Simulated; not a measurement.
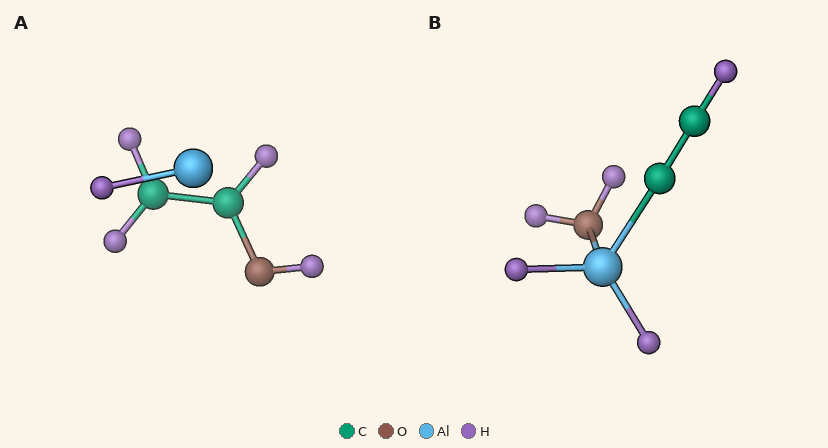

2 stationary structures of one formula. Geometries: PBE0-D4/def2-TZVP. Electronic energies: PBE0-D4/def2-TZVP, without zero-point energy. No frequency run is at hand to confirm each as a minimum. Each is one conformer, not always the lowest.

Rank them by energy, lowest first.

Answer. B is lowest; A lies 74.7 kJ/mol above it.

Give E(B) − E(A) in kJ/mol at these levels too: ωB97M-V/def2-TZVPP; PBE0-D4/def2-TZVP; PBE-D4/def2-TZVPP; r2SCAN-D4/def2-TZVPP; RHF-CCSD(T) (frozen core)/def2-TZVPP; PBE0-D4/def2-TZVPP; B3LYP-D4/def2-TZVPP.

```json
{"level": "ωB97M-V/def2-TZVPP", "E(B) − E(A) (kJ/mol)": "−106.2"}
{"level": "PBE0-D4/def2-TZVP", "E(B) − E(A) (kJ/mol)": "−74.7"}
{"level": "PBE-D4/def2-TZVPP", "E(B) − E(A) (kJ/mol)": "−66.0"}
{"level": "r2SCAN-D4/def2-TZVPP", "E(B) − E(A) (kJ/mol)": "−104.7"}
{"level": "RHF-CCSD(T) (frozen core)/def2-TZVPP", "E(B) − E(A) (kJ/mol)": "−120.7"}
{"level": "PBE0-D4/def2-TZVPP", "E(B) − E(A) (kJ/mol)": "−77.4"}
{"level": "B3LYP-D4/def2-TZVPP", "E(B) − E(A) (kJ/mol)": "−94.0"}
```

Run times: 14 timed runs behind this (inputs of 9 atoms) needed 2.1 to 70 s of wall time each (median 4.3 s), on 2 threads of Arm Neoverse V1. For example: PBE-D4/def2-TZVPP (2 runs), 2.1 to 2.4 s each; CCSD(T)/def2-TZVPP (2 runs), 64 to 70 s each. Each time covers all that its run computed. The hosts were shared with other jobs. The program was a development build.
